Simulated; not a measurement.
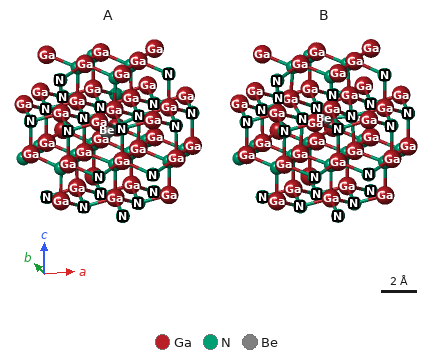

Two geometries of a defect cell of composition Ga48N48Be (cell charge +2), drawn at one scale. One is the start of a relaxation, the other its converged end. The picture is a ball-and-stick view of the atoms within 5.8 Å of the atom that moves most (axes of the cell of the calculation (origin shifted)), seen slightly off an axis.

These are results of DFT, PBEsol, PAW, plane waves, not measurements. Settings: plane-wave cutoff 420 eV; k-point mesh 1 × 1 × 1; mesh shifted by (0.25, 0.25, 0.25); no spin polarisation; atoms relaxed in a fixed cell; force threshold 0.03 eV/Å; at most 80 steps.

Which one is relaxed?

Structure B is the relaxed one. Over 7 geometry steps the energy falls by 4.533 eV per cell of the calculation. Largest force component: 3.5 eV/Å at the start, 0.022 eV/Å at the end. The largest move is that of the Be atom, 0.71 Å along +c. Largest moves by element: Be 0.71 Å, Ga 0.24 Å, N 0.19 Å. The lattice vectors keep their values. Among the contacts that change: Be–Ga 2.045 → 2.582 Å, Be–Ga 2.108 → 2.581 Å, Be–N 2.123 → 1.689 Å, Be–N 2.088 → 1.689 Å. Among the angles between lasting bonds that change: Ga–N–Be 60.2° → 87.0°, Ga–N–Be 62.5° → 87.0°, Ga–N–Be 63.7° → 87.3°.

Limits of the set-up: the cell is charged, on a uniform background, and energies carry no finite-size correction.

Timing: the PBEsol relaxation behind this (97 atoms in its input) needed 13 s (wall time) on one NVIDIA GB300 GPU, with 8 threads of Arm Neoverse V2. Launch command: `dft run in.yaml --threads 8 --pin off --max-ram 118750MiB --runs-dir r --events-out ev --progress --plain --backend cuda --devices 0,`. The host was shared, and the program was a development build.
